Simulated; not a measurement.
# Simulated STM of bismuthene, 3 layers, AB

Aim: Tersoff-Hamann images and vacuum spectra of bismuthene, 3 layers, AB.

Method: plane-wave DFT, LDA, built-in PAW, in the first sound run; inputs show where later runs differ.

### Step 1. The starting structure

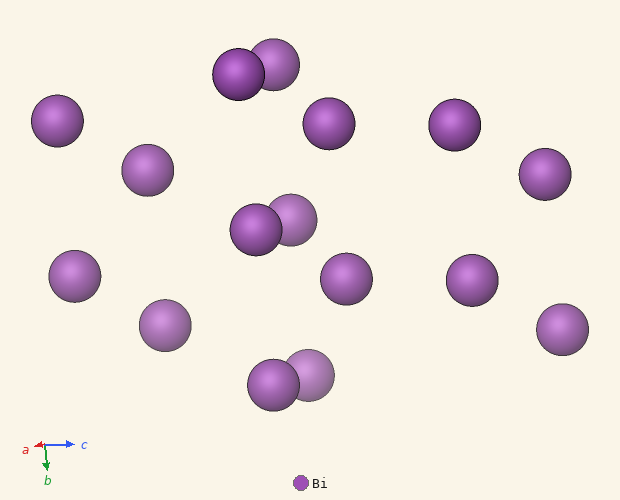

The cell as given, from the side, with the c axis across the page (bismuth purple). 1×2×1 cells are drawn. Some periodic images of atoms are drawn too.

The cell holds 6 atoms: 6 Bi. Cell: a = 4.340 Å, b = 4.340 Å, c = 53.420 Å, α = 90.0°, β = 90.0°, γ = 120.0°. Vacuum lies along c.

Coordinates:

```cif
data_structure
_symmetry_space_group_name_H-M 'P 1'
_symmetry_Int_Tables_number 1
_cell_length_a 4.3400
_cell_length_b 4.3400
_cell_length_c 53.4200
_cell_angle_alpha 90.000
_cell_angle_beta 90.000
_cell_angle_gamma 120.000
_cell_volume 871.39
loop_
_atom_site_label
_atom_site_type_symbol
_atom_site_fract_x
_atom_site_fract_y
_atom_site_fract_z
_atom_site_occupancy
Bi1 Bi 0.66667 0.33333 0.39498 1
Bi2 Bi 0.33333 0.66667 0.42756 1
Bi3 Bi 0.00000 0.00000 0.48371 1
Bi4 Bi 0.66667 0.33333 0.51629 1
Bi5 Bi 0.66667 0.33333 0.57244 1
Bi6 Bi 0.33333 0.66667 0.60502 1
```

### Step 2. Relaxing the slab

The starting cell is a guess, so the in-plane lattice and the atoms are relaxed first, with the slab cut off from its images along the normal.

Contents of input.yaml:

```yaml
crystal:
  lattice:
    - [4.34, 0.0, 0.0]
    - [-2.17, 3.7585502524, 0.0]
    - [0.0, 0.0, 53.4199999972]
  atoms:
    - { symbol: Bi, position: [0.6666666667, 0.3333333333, 0.3949831524] }
    - { symbol: Bi, position: [0.3333333333, 0.6666666667, 0.4275552228] }
    - { symbol: Bi, position: [0.0, 0.0, 0.4837139648] }
    - { symbol: Bi, position: [0.6666666667, 0.3333333333, 0.5162860352] }
    - { symbol: Bi, position: [0.6666666667, 0.3333333333, 0.5724447772] }
    - { symbol: Bi, position: [0.3333333333, 0.6666666667, 0.6050168476] }
  periodic: [true, true, false]
kpoints:
  mp_grid: { grid: [7, 7, 1] }
hamiltonian:
  xc: lda
scf:
  occupations: { method: fermi_dirac, width: 0.05 }
  convergence: { dr2_threshold: 1.0e-09 }
relax:
  f_tol: 0.015
  max_steps: 90
  cell: {}
output:
  write_potential: true
  write_density: true
  volumetric_format: npy
```

On the command line:

```sh
dft run input.yaml --threads 2 --pin off --max-ram 3072MiB --backend cpu --events-out ev --progress --plain --runs-dir out
```

Numbers of over 12 decimals in the logs are rounded to 6 here.

Output:

```text
Warning: relax.cell: scf.convergence.dr2_threshold = 1e-9 eV is looser than the 1.33247936249e-10 eV advised for a relaxation that steers and ends on the stress (1e-10 eV for each atom of the cell: 6, times the square of relax.cell.stress_2d_tol = 0.05 N/m over 21.2 Å (the atoms' height at the walk's start and 5 Å past either face), 2.356e-2 GPa, over a crystal's default 0.05). What an SCF threshold leaves in a stress goes as its square root, and in the free energy as the threshold itself, and one threshold admits the most on a small cell: [figures from the program's tests cut] Set scf.convergence.dr2_threshold to 1.33247936249e-10 eV or tighter. [rest of the remark cut]
Engine: dft, x86_64-unknown-linux-gnu
Pseudopotentials: kind: paw
Pseudopotential: Bi, paw, valence charge 15, recommended cutoff 420 eV (normal), Bi.paw
Functional definition: SPW92
  exchange = slater_x
  correlation = pw_c
Crystal: 6 atoms, lattice volume = 871.393 Å³
Basis set: ecut = 420 eV, 17165 PW (Γ)
Bands: 54, of which v1, the nominal top of the filled ones, is band 45 counted from 1 (44 counted from 0)
Symmetry: 6 space group operations
Space group: P3m1 (ITA 156), of the structure as read, at distance tolerance 9.6e-5 Å
k-points: 8 of 49 (time reversal used)
Non-local potential: Bi, projectors of the file, l = 0: 2, l = 1: 2, l = 2: 2, l = 3: 2
PAW form: soft (Blöchl's): semilocal exchange-correlation on the pseudo side does not see the compensation charge
PAW frozen core: Bi, regenerated for the run's functional, and the local potential with it (the file was generated under x = pbe(κ = 0.804, μ = 0.219515), c = pbe(β = 0.066725))
PAW one-centre angular grid: Bi, 590 points (default); XC on 64 Gauss nodes
Initial density: superposition of atomic densities (neutral atoms: chi_scale 0, normalization atom), corrected by the library's trained network
Initial wavefunctions: pseudopotential atomic-orbital guess
Functional: x = slater, c = lda
SCF iter   1: F=—  HF=-72513.788207 eV  |F-HF|=—  |Δ(HF+E_count)|=         —  Δρ=1.75e-3  dr2=2.26e-1  ethr=1.77e-3  ⟨swp⟩=18.5  Hψ=2885  notcnv=0  defer=1
preconditioner: auto → LDOS  [insulator: Δε(μ)=0.119 eV  Ē_g=7.695 eV  σ=0.050 eV  W_gap=0.51  n_scr=120 (ndim 8)  ℏωp=6.9 eV  f_vac=0.712  D(μ)=2.48/eV (n_scr^D=12)  ε∞_Penn≈1.8  β→1.0]
SCF iter   2: F=—  HF=-72513.784530 eV  |F-HF|=—  |Δ(HF+E_count)|=   3.68e-3  Δρ=1.34e-3  dr2=8.62e-2  ethr=2.51e-4  ⟨swp⟩=4.8  Hψ=1040  notcnv=0  defer=13
SCF iter   3: F=—  HF=-72513.773606 eV  |F-HF|=—  |Δ(HF+E_count)|=   1.09e-2  Δρ=3.81e-4  dr2=1.57e-2  ethr=9.57e-5  ⟨swp⟩=3.9  Hψ=938  notcnv=0  defer=13
SCF iter   4: F=—  HF=-72513.772441 eV  |F-HF|=—  |Δ(HF+E_count)|=   1.16e-3  Δρ=1.03e-4  dr2=1.02e-3  ethr=1.74e-5  ⟨swp⟩=2.0  Hψ=516  notcnv=0  defer=13
SCF iter   5: F=—  HF=-72513.772300 eV  |F-HF|=—  |Δ(HF+E_count)|=   1.41e-4  Δρ=2.65e-5  dr2=8.61e-5  ethr=1.14e-6  ⟨swp⟩=2.0  Hψ=799  notcnv=0  defer=13
SCF iter   6: F=—  HF=-72513.772318 eV  |F-HF|=—  |Δ(HF+E_count)|=   1.83e-5  Δρ=8.98e-6  dr2=5.67e-6  ethr=9.56e-8  ⟨swp⟩=2.5  Hψ=469  notcnv=0  defer=13
SCF iter   7: F=—  HF=-72513.772553 eV  |F-HF|=—  |Δ(HF+E_count)|=   2.35e-4  Δρ=4.03e-6  dr2=1.75e-6  ethr=6.29e-9  ⟨swp⟩=3.1  Hψ=781  notcnv=0  defer=13
SCF iter   8: F=—  HF=-72513.772553 eV  |F-HF|=—  |Δ(HF+E_count)|=   1.92e-8  Δρ=2.15e-6  dr2=1.65e-7  ethr=1.94e-9  ⟨swp⟩=3.0  Hψ=747  notcnv=0  defer=13
SCF iter   9: F=—  HF=-72513.772553 eV  |F-HF|=—  |Δ(HF+E_count)|=   3.77e-9  Δρ=6.52e-7  dr2=3.65e-8  ethr=1.84e-10  ⟨swp⟩=2.8  Hψ=830  notcnv=0  defer=13
SCF iter  10: F=—  HF=-72513.772553 eV  |F-HF|=—  |Δ(HF+E_count)|=  2.04e-10  Δρ=2.42e-7  dr2=2.23e-9  ethr=4.05e-11  ⟨swp⟩=2.5  Hψ=662  notcnv=0  defer=13
SCF iter  11: F=-72513.772553 eV  HF=-72513.772553 eV  |F-HF|=3.93e-10  |Δ(HF+E_count)|=  4.66e-10  Δρ=8.22e-8  dr2=2.97e-10  ethr=1.11e-12  ⟨swp⟩=11.6  Hψ=3316  notcnv=0
SCF 1 converged in 11 iterations: F = -72513.772553 eV  dr2 = 2.97e-10
  greatest PAW one-centre occupation: 0.988 electrons in one spin orbital (limit 2), on the Bi atom at site 2 (counted from 0), in its partial waves of l = 2
relax step   1: F+E_penalty+E_count = -72513.77255323 eV  Δ(F+E_penalty+E_count) = +0.000e0 eV  max|allowed force component| = 1.425e0 eV/Å  Δτ_max = 0.0000 Å  P = -1.993 N/m  Ω = 871.393 Å³  fix = [c, alpha, beta]  reactions: c +0.000 N/m  (11 SCF iters, accepted)
Crystal: 6 atoms, lattice volume = 868.684 Å³
Basis set: ecut = 420 eV, 17033 PW (Γ)
Initial density: handed on by an earlier stage of this run
Initial wavefunctions: those handed on with the density
iter 1 solved again at ethr=9.05e-5 eV; its pass at ethr=3.10e-3 eV (dr2=8.14e-2 eV) is discarded
SCF iter   1: F=—  HF=-72514.031169 eV  |F-HF|=—  |Δ(HF+E_count)|=         —  Δρ=2.43e-3  dr2=8.14e-2  ethr=9.05e-5  ⟨swp⟩=3.0  Hψ=2582  notcnv=0
preconditioner: auto → LDOS  [metal: Δε(μ)=0.050 eV  Ē_g=7.722 eV  σ=0.050 eV  W_gap=0.24  n_scr=120 (ndim 8)  ℏωp=6.8 eV  f_vac=0.715  D(μ)=2.44/eV (n_scr^D=12)  β→1.0]
SCF iter   2: F=—  HF=-72514.022077 eV  |F-HF|=—  |Δ(HF+E_count)|=   9.09e-3  Δρ=1.25e-3  dr2=3.80e-2  ethr=9.04e-5  ⟨swp⟩=3.2  Hψ=943  notcnv=0
SCF iter   3: F=—  HF=-72514.015080 eV  |F-HF|=—  |Δ(HF+E_count)|=   7.00e-3  Δρ=3.56e-4  dr2=4.16e-3  ethr=4.22e-5  ⟨swp⟩=3.0  Hψ=946  notcnv=0
SCF iter   4: F=—  HF=-72514.014383 eV  |F-HF|=—  |Δ(HF+E_count)|=   6.97e-4  Δρ=9.04e-5  dr2=7.06e-4  ethr=4.62e-6  ⟨swp⟩=2.9  Hψ=925  notcnv=0
SCF iter   5: F=—  HF=-72514.014364 eV  |F-HF|=—  |Δ(HF+E_count)|=   1.96e-5  Δρ=3.71e-5  dr2=1.98e-4  ethr=7.85e-7  ⟨swp⟩=2.1  Hψ=677  notcnv=0
SCF iter   6: F=—  HF=-72514.014346 eV  |F-HF|=—  |Δ(HF+E_count)|=   1.75e-5  Δρ=1.30e-5  dr2=1.23e-5  ethr=2.20e-7  ⟨swp⟩=1.6  Hψ=499  notcnv=0
SCF iter   7: F=—  HF=-72514.014350 eV  |F-HF|=—  |Δ(HF+E_count)|=   4.24e-6  Δρ=4.55e-6  dr2=1.20e-6  ethr=1.36e-8  ⟨swp⟩=2.5  Hψ=828  notcnv=0
SCF iter   8: F=—  HF=-72514.014578 eV  |F-HF|=—  |Δ(HF+E_count)|=   2.28e-4  Δρ=1.83e-6  dr2=7.23e-8  ethr=1.34e-9  ⟨swp⟩=3.4  Hψ=762  notcnv=0
SCF iter   9: F=—  HF=-72514.014578 eV  |F-HF|=—  |Δ(HF+E_count)|=   1.82e-9  Δρ=4.90e-7  dr2=1.63e-8  ethr=8.04e-11  ⟨swp⟩=3.0  Hψ=850  notcnv=0
SCF iter  10: F=—  HF=-72514.014578 eV  |F-HF|=—  |Δ(HF+E_count)|=  2.62e-10  Δρ=1.92e-7  dr2=1.49e-9  ethr=1.81e-11  ⟨swp⟩=2.1  Hψ=716  notcnv=0
SCF iter  11: F=-72514.014578 eV  HF=-72514.014578 eV  |F-HF|=1.89e-10  |Δ(HF+E_count)|=  7.28e-11  Δρ=4.96e-8  dr2=1.93e-10  ethr=1.11e-12  ⟨swp⟩=11.1  Hψ=3127  notcnv=0
SCF 2 converged in 11 iterations: F = -72514.014578 eV  dr2 = 1.93e-10
[...]
SCF iter   7: F=—  HF=-72514.134480 eV  |F-HF|=—  |Δ(HF+E_count)|=   7.74e-8  Δρ=6.11e-6  dr2=4.01e-7  ethr=1.11e-8  ⟨swp⟩=2.9  Hψ=801  notcnv=0
SCF iter   8: F=—  HF=-72514.134726 eV  |F-HF|=—  |Δ(HF+E_count)|=   2.46e-4  Δρ=1.94e-6  dr2=1.58e-7  ethr=4.46e-10  ⟨swp⟩=3.0  Hψ=861  notcnv=0
SCF iter   9: F=—  HF=-72514.134726 eV  |F-HF|=—  |Δ(HF+E_count)|=   3.46e-8  Δρ=5.00e-7  dr2=7.34e-9  ethr=1.75e-10  ⟨swp⟩=2.9  Hψ=850  notcnv=0
SCF iter  10: F=-72514.134726 eV  HF=-72514.134726 eV  |F-HF|=5.38e-10  |Δ(HF+E_count)|=   3.17e-9  Δρ=1.43e-7  dr2=2.27e-10  ethr=1.11e-12  ⟨swp⟩=12.5  Hψ=3508  notcnv=0
SCF 3 converged in 10 iterations: F = -72514.134726 eV  dr2 = 2.27e-10
relax step   3: F+E_penalty+E_count = -72514.13472611 eV  Δ(F+E_penalty+E_count) = -1.201e-1 eV  max|allowed force component| = 1.322e-1 eV/Å  Δτ_max = 0.1927 Å  P = +0.311 N/m  Ω = 862.462 Å³  energy of the carried Pulay correction = +3.046e-4 eV  fix = [c, alpha, beta]  reactions: c +0.000 N/m  (10 SCF iters, accepted)
[...]
relax step   4: F+E_penalty+E_count = -72514.14113141 eV  Δ(F+E_penalty+E_count) = -6.405e-3 eV  max|allowed force component| = 1.369e-1 eV/Å  Δτ_max = 0.1392 Å  P = +0.568 N/m  Ω = 867.578 Å³  energy of the carried Pulay correction = +1.297e-4 eV  fix = [c, alpha, beta]  reactions: c +0.000 N/m  (10 SCF iters, accepted)
[...]
relax step   5: F+E_penalty+E_count = -72514.14938378 eV  Δ(F+E_penalty+E_count) = -8.252e-3 eV  max|allowed force component| = 2.155e-2 eV/Å  Δτ_max = 0.0622 Å  P = +0.065 N/m  Ω = 873.023 Å³  energy of the carried Pulay correction = -5.525e-5 eV  fix = [c, alpha, beta]  reactions: c +0.000 N/m  (9 SCF iters, accepted)
[...]
relax step   6: F+E_penalty+E_count = -72514.14966974 eV  Δ(F+E_penalty+E_count) = -2.860e-4 eV  max|allowed force component| = 1.440e-3 eV/Å  Δτ_max = 0.0169 Å  P = -0.001 N/m  Ω = 875.705 Å³  energy of the carried Pulay correction = -1.459e-4 eV  fix = [c, alpha, beta]  reactions: c +0.000 N/m  (8 SCF iters, accepted)
Initial wavefunctions: pseudopotential atomic-orbital guess (no wavefunctions were taken with the density)
iter 1 solved again at ethr=5.28e-7 eV; its pass at ethr=3.10e-3 eV (dr2=4.75e-4 eV) is discarded
SCF iter   1: F=—  HF=-72514.148856 eV  |F-HF|=—  |Δ(HF+E_count)|=         —  Δρ=2.28e-5  dr2=1.30e-7  ethr=5.28e-7  ⟨swp⟩=5.6  Hψ=4400  notcnv=0
eigensolver tolerance schedule: the retry pair's looser diagonalisation over-reported the residual by 3643.75 of it (diagonalisation noise at 1.64 of the residual, at the tolerance the schedule requests for it); recorded, not acted on — ethr = c·dr2/N_el stays at c = 1.0e-1
preconditioner: auto → LDOS  [insulator: Δε(μ)=0.309 eV  Ē_g=7.877 eV  σ=0.050 eV  W_gap=0.83  n_scr=120 (ndim 8)  ℏωp=6.8 eV  f_vac=0.720  D(μ)=0.82/eV (n_scr^D=6)  ε∞_Penn≈1.8  β→1.0]
SCF iter   2: F=—  HF=-72514.149818 eV  |F-HF|=—  |Δ(HF+E_count)|=   9.62e-4  Δρ=2.10e-6  dr2=1.20e-7  ethr=1.45e-10  ⟨swp⟩=5.6  Hψ=1663  notcnv=0
SCF iter   3: F=—  HF=-72514.149807 eV  |F-HF|=—  |Δ(HF+E_count)|=   1.14e-5  Δρ=1.45e-6  dr2=1.21e-7  ethr=1.33e-10  ⟨swp⟩=2.6  Hψ=832  notcnv=0
SCF iter   4: F=—  HF=-72514.149818 eV  |F-HF|=—  |Δ(HF+E_count)|=   1.11e-5  Δρ=5.27e-7  dr2=7.52e-9  ethr=1.33e-10  ⟨swp⟩=2.6  Hψ=512  notcnv=0
SCF iter   5: F=—  HF=-72514.149818 eV  |F-HF|=—  |Δ(HF+E_count)|=   2.85e-7  Δρ=1.89e-7  dr2=1.18e-9  ethr=8.36e-12  ⟨swp⟩=3.8  Hψ=950  notcnv=0
SCF iter   6: F=-72514.149818 eV  HF=-72514.149818 eV  |F-HF|=1.57e-8  |Δ(HF+E_count)|=   2.26e-8  Δρ=4.61e-8  dr2=8.21e-11  ethr=1.11e-12  ⟨swp⟩=16.1  Hψ=3632  notcnv=0
SCF 7 converged in 6 iterations: F = -72514.149818 eV  dr2 = 8.21e-11
relax step   7: F+E_penalty+E_count = -72514.14981814 eV  Δ(F+E_penalty+E_count) = -1.484e-4 eV  max|allowed force component| = 1.438e-3 eV/Å  Δτ_max = 0.0000 Å  P = -0.001 N/m  Ω = 875.705 Å³  fix = [c, alpha, beta]  reactions: c +0.000 N/m  stress off target by 1.21e-3 N/m on what of the cell is left free  SCF on the basis re-selected at this cell (its energy is not comparable with the rows above)  (6 SCF iters)
basis re-selected at this cell: Δ(F+E_penalty+E_count) = -1.484e-4 eV, ΔP = +0.000 N/m vs the last step (what re-selecting the basis moved, of the pressure what is left beyond the Pulay correction that the steps carried, after the strain that the cell walked since its last selection, with what the two solves' SCF thresholds leave and, on support functions, any second-order correction that the steps lacked; it is no m [...]
WARN: The output density's exchange-correlation potential varies sharply where the density is thin. Do not read a vacuum level from v_tot or v_xc, or from such a field of the output density. On a cell that repeats whose density bears no net charge and no dipole along the vacuum's axis use v_es (v_loc + v_h of the components); under efield.dipole_correction with no amplitude use v_es + v_field, which holds any externa [...]
SCF converged after 6 iterations
Free energy (F): -72514.149818 eV
Harris-Foulkes:  -72514.149818 eV  (|F-HF|=1.57e-8)
Internal energy: -72514.142243 eV  (E = F + TS)
E sigma→0 (E₀):  -72514.146031 eV
Entropy (-TS):   -0.007575 eV (-1.262 meV/atom)
Fermi energy:    -4.216645 eV
--- Per-component energies (eV) ---
  E_band       = -1906.063484
  E_kinetic    = 1823.001941
  E_local      = -407445.866991  (includes V_loc(G=0)·N_el)
  E_nonlocal   = 3378.688041
  E_hartree    = 201469.610746
  E_xc         = -902.098842
  E_vxc        = -866.826769  (∫ρ·V_xc dr)
  E_paw        = -62117.351365  (= ΣΔE_a)
  E_vpaw       = -1734.276243  (= ΣTr[D̂ρ^β])
  E_aug_tail   = -0.003141  (compensation charges beyond the density's cutoff)
  E_ewald      = 191279.906677
  E_core_change = -0.029309  (= ΣΔE_core)
  E_smearing   = -0.007575  (= −TS)
  E_closure    = 0.000000  (closes the sum)
  Σ components = -72514.149818   (vs F -72514.149818, Δ=0.00e0)
--- Forces (eV/Å), atoms counted from 1 ---
  atom   1  Bi     0.00000000    -0.00000000     0.00036550
  atom   2  Bi     0.00000000     0.00000000     0.00093712
  atom   3  Bi     0.00000000    -0.00000000    -0.00158643
  atom   4  Bi    -0.00000000     0.00000000    -0.00180714
  atom   5  Bi     0.00000000     0.00000000    -0.00004460
  atom   6  Bi     0.00000000     0.00000000    -0.00086977
  max |Σ_I F_I| component: 3.01e-3 eV/Å
--- 2D stress c σ (N/m, compression-positive) ---
       -0.001213       0.000000       0.000000
        0.000000      -0.001213       0.000000
        0.000000       0.000000       0.000000
  P = ½ c Tr σ = -0.0012 N/m
--- Band table (eV; the first three rows and the last of 8) ---
  k-point 0: bands = [... 41 lower, -4.7794, -4.6062, -4.6062, -4.5244, -4.4194, -3.0393, -2.6395, -2.6395, ... 5 higher]
  k-point 1: bands = [... 41 lower, -5.1491, -4.8645, -4.7895, -4.2984, -3.5411, -3.1404, -2.5007, -2.3551, ... 5 higher]
  k-point 2: bands = [... 41 lower, -5.7573, -5.6551, -5.3952, -4.8264, -3.9890, -3.4101, -2.3275, -2.1597, ... 5 higher]
  k-point 7: bands = [... 41 lower, -6.6134, -6.3217, -5.9837, -5.6015, -3.2867, -3.0387, -2.6299, -2.4594, ... 5 higher]
  the weakly bound empty levels are not read free of the cell's end (no_gap_told)
--- Relaxed structure (6 steps of the walk, 6 accepted, 1 SCFs on fresh bases) ---
  F+E_penalty+E_count = -72514.14981814 eV   max|allowed force component| = 1.438e-3 eV/Å   (the final SCF, on the basis selected at the relaxed cell)
  cell:  # Å, volume = 875.7049 Å³
    - [4.350725, 0.0, 0.0]
    - [-2.175363, 3.767838, 0.0]
    - [0.0, 0.0, 53.4199999972]
  atoms:
    - { symbol: Bi, position: [0.666667, 0.333333, 0.402023] }
    - { symbol: Bi, position: [0.333333, 0.666667, 0.432827] }
    - { symbol: Bi, position: [-2.467162276908891e-17, -1.850371707681668e-17, 0.477700] }
    - { symbol: Bi, position: [0.666667, 0.333333, 0.508615] }
    - { symbol: Bi, position: [0.666667, 0.333333, 0.573984] }
    - { symbol: Bi, position: [0.333333, 0.666667, 0.604851] }
```

Run time: 2.7 min. Hardware: 2 threads of AMD EPYC 7R43, shared host; peak memory 1.1 GiB; 5.2 min of CPU time.

Step by step:

```csv
step,energy less that of the first step (eV),largest force component (eV/Å),volume (Å³)
1,0.0000,1.4247,871.39
2,-0.2420,0.5288,868.68
3,-0.3622,0.1322,862.46
4,-0.3686,0.1369,867.58
5,-0.3768,0.0216,873.02
6,-0.3771,0.0014,875.70
7*,-0.3773,0.0014,875.70
```

Relaxation steps marked * repeat the geometry before them on a plane-wave basis chosen anew for their cell, so energy and pressure can jump there.

The run keeps the 6 symmetry operations that it works with, so distortions that break them were not tested.

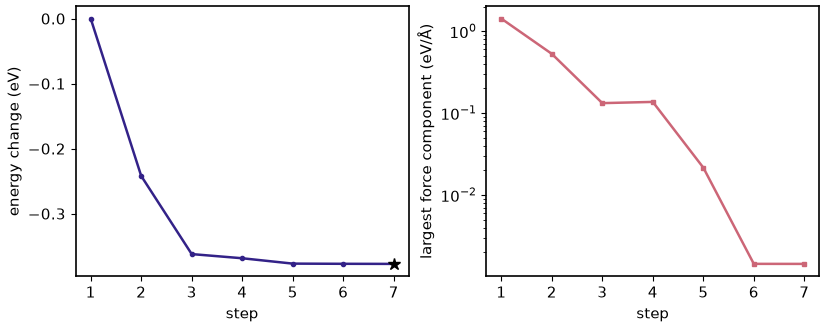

Energy and largest force along the relaxation. Stars mark steps on a basis chosen anew.

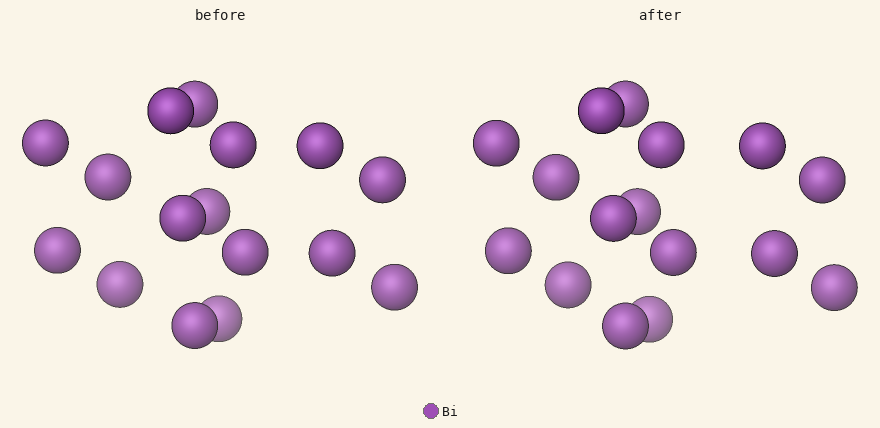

The structure before and after the relaxation, drawn at the same scale.

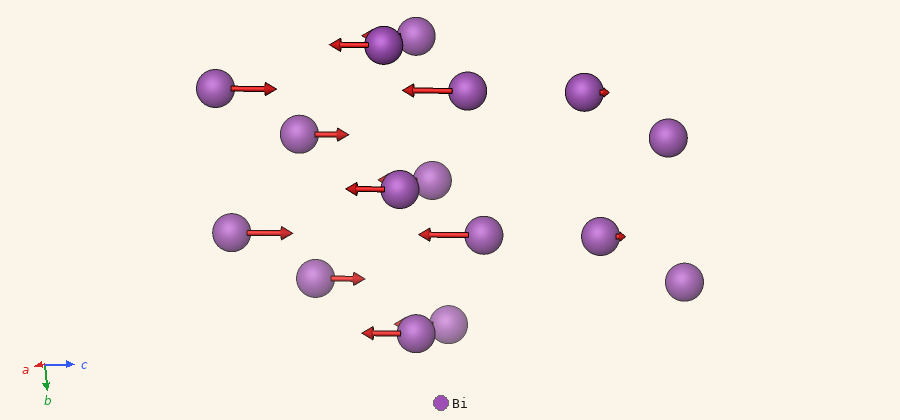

Displacements in the relaxation, exaggerated, measured against the changing cell; the longest in the cell stands for 0.41 Å. 1×2×1 cells are drawn. Some periodic images of atoms are drawn too.

```csv
cell as run,before,after,change
a (Å),4.340,4.351,+0.2 %
b (Å),4.340,4.351,+0.2 %
```

The atoms that moved most (Å, along periodic axes as changes of fractional coordinates times the final cell, across vacuum about the mean position):

| atom | dx | dy | dz | length |
| --- | --- | --- | --- | --- |
| Bi4 | 0.000 | 0.000 | -0.410 | 0.410 |
| Bi1 | 0.000 | 0.000 | 0.376 | 0.376 |
| Bi3 | 0.000 | 0.000 | -0.321 | 0.321 |
| Bi2 | 0.000 | 0.000 | 0.282 | 0.282 |
| Bi5 | 0.000 | 0.000 | 0.082 | 0.082 |
| Bi6 | 0.000 | 0.000 | -0.009 | 0.009 |

This step gave:

```yaml
energy_at_zero_smearing: -72514.1460 eV
```

The lattice constant a goes from 4.340 to 4.351 Å.

(Continued in part 2 of 3.)

[Logs are printed without paths, hosts, clocks, repeated set-up lines and the standing remarks that a program may print on its own settings, such as how far it seeks lower states.]

[Hosts, paths, dates, database ids (printed as entryN), source tags and the programs' standing remarks are cut or masked in the printed files.]
